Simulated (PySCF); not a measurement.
**Excited-state calculation of C₆H₁₀**

System: C₆H₁₀ (cis-2,trans-4-hexadiene).
Method: TDA CAM-B3LYP/def2-SVPD, vertical, gas phase, core orbitals frozen in the response (PySCF 2.14.0).

The geometry comes from this level: GFN2-xTB.

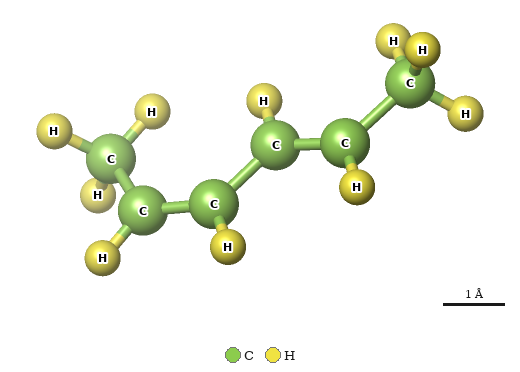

Fig. 1: The input geometry (ball-and-stick view, seen at a tilt). Bond lengths as drawn: C–C 1.33 to 1.49 Å and C–H 1.08 to 1.09 Å.

**Input file**
```
{"job": {"kind": "uv", "xc": "CAM-B3LYP", "basis": "def2-SVPD", "nstates": 4, "ntriplets": 0, "tda": true}, "charge": 0, "multiplicity": 1}
C      2.580572     0.717751     0.070760
C      1.974940    -0.545471    -0.442107
C      0.682142    -0.875000    -0.466081
C     -0.427111    -0.076396     0.000830
C     -1.694733    -0.482968    -0.056295
C     -2.862969     0.313148     0.414178
H      1.835230     1.408787     0.450594
H      3.139777     1.210420    -0.725429
H      3.285697     0.490932     0.871183
H      2.694819    -1.255098    -0.831547
H      0.406219    -1.839718    -0.874874
H     -0.206433     0.897481     0.415463
H     -1.928489    -1.456742    -0.468731
H     -3.561024     0.480918    -0.406582
H     -2.548428     1.276055     0.809774
H     -3.400605    -0.228322     1.193222
```

The first line tells a small driver script what to run in PySCF; the rest is the geometry in Å.

Hardware: 1 CPU thread, shared host.

Run as:
```bash
OMP_NUM_THREADS=1 python <driver script> task.json out
```

**Output**
```
coarse grid: 12720 points
cycle   1  E = -234.2394430241  dE =  7.140e-01  |g| = 3.003e-01  |ddm| = 1.066e+01
cycle   2  E = -234.2557724767  dE = -1.633e-02  |g| = 2.124e-01  |ddm| = 1.802e+00
cycle   3  E = -234.2678364840  dE = -1.206e-02  |g| = 3.139e-02  |ddm| = 6.449e-01
cycle   4  E = -234.2680372398  dE = -2.008e-04  |g| = 2.184e-02  |ddm| = 1.376e-01
cycle   5  E = -234.2681537481  dE = -1.165e-04  |g| = 2.628e-03  |ddm| = 4.809e-02
cycle   6  E = -234.2681560882  dE = -2.340e-06  |g| = 6.086e-04  |ddm| = 1.075e-02
final grid: 120968 points
cycle   7  E = -234.3186881313  dE = -3.469e-05  |g| = 3.540e-03  |ddm| = 1.284e-01
cycle   8  E = -234.3186894025  dE = -1.271e-06  |g| = 2.899e-03  |ddm| = 2.254e-02
cycle   9  E = -234.3186915767  dE = -2.174e-06  |g| = 1.877e-04  |ddm| = 8.017e-03
cycle  10  E = -234.3186915803  dE = -3.633e-09  |g| = 1.658e-04  |ddm| = 8.652e-04
cycle  11  E = -234.3186915873  dE = -7.053e-09  |g| = 2.279e-05  |ddm| = 3.919e-04
cycle  12  E = -234.3186915875  dE = -1.434e-10  |g| = 6.316e-06  |ddm| = 8.714e-05
```

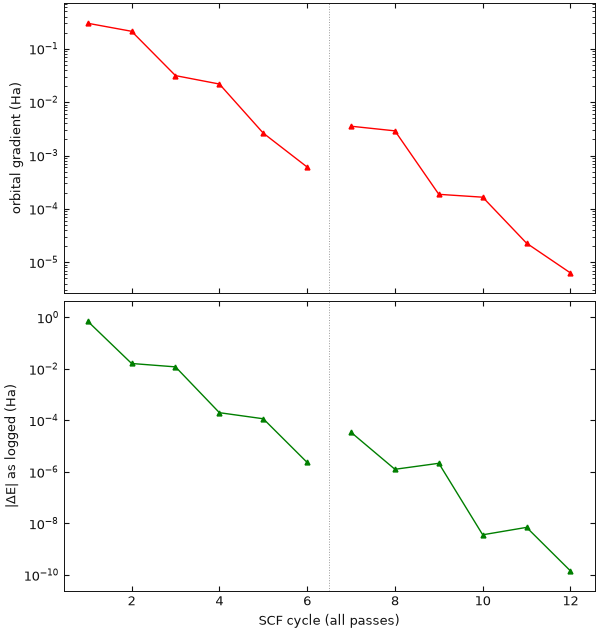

Fig. 2: Convergence of the self-consistent field: orbital gradient and size of the energy change against the SCF cycle. The dotted line marks the change from a coarse to the final integration grid. The first 6 cycles use a coarse grid, the final grid takes over at cycle 7, and the field converges after 12 cycles in all.

```
converged SCF energy = -234.3186915875

Static polarisability (au): isotropic 81.484, principal 53.067 66.432 124.953

Singlet excitations
state   eV       nm        f      main configurations
  1   6.1343    202.1   1.17382   H->L 0.94
  2   6.2177    199.4   0.00052   H->L+1 0.72, H->L+2 0.18
  3   6.4571    192.0   0.00403   H->L+2 0.42, H->L+3 0.32, H->L+1 0.20
  4   6.7498    183.7   0.00186   H->L+3 0.56, H->L+2 0.31
```

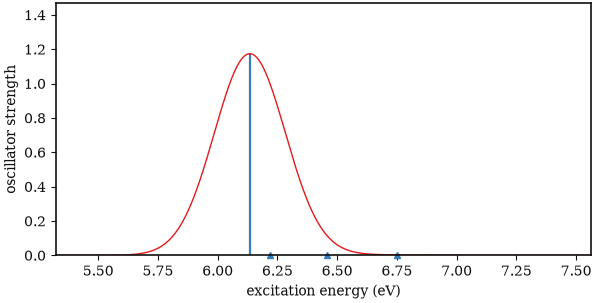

Fig. 3: Computed excitations as sticks (degenerate states added up, dark ones marked on the axis), with a Gaussian envelope of 0.35 eV full width at half maximum, scaled to the tallest. Of the 4 states the lowest lies at 6.13 eV (f = 1.174); the strongest line is at 6.13 eV, or 202 nm (f = 1.174).

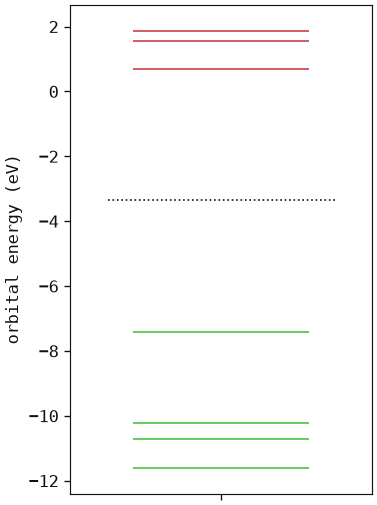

Fig. 4: Orbital energies near the frontier; the dotted line parts filled from empty levels, and levels within 0.02 eV of each other stand side by side. Highest filled −7.40 eV, lowest empty 0.69 eV, 8.09 eV apart.

**Summary**

- outcome: converged
- total energy: −234.318692 hartree
- HOMO: −7.40 eV
- LUMO: 0.69 eV
- dipole moment: 0.29 D
- mean polarisability: 81.48 a.u.
- lowest excitation: 6.13 eV
- wall time: 35 s
- peak memory: 0.92 GiB

Hardware used: one thread of Arm Neoverse N1. The machine was shared with other jobs.
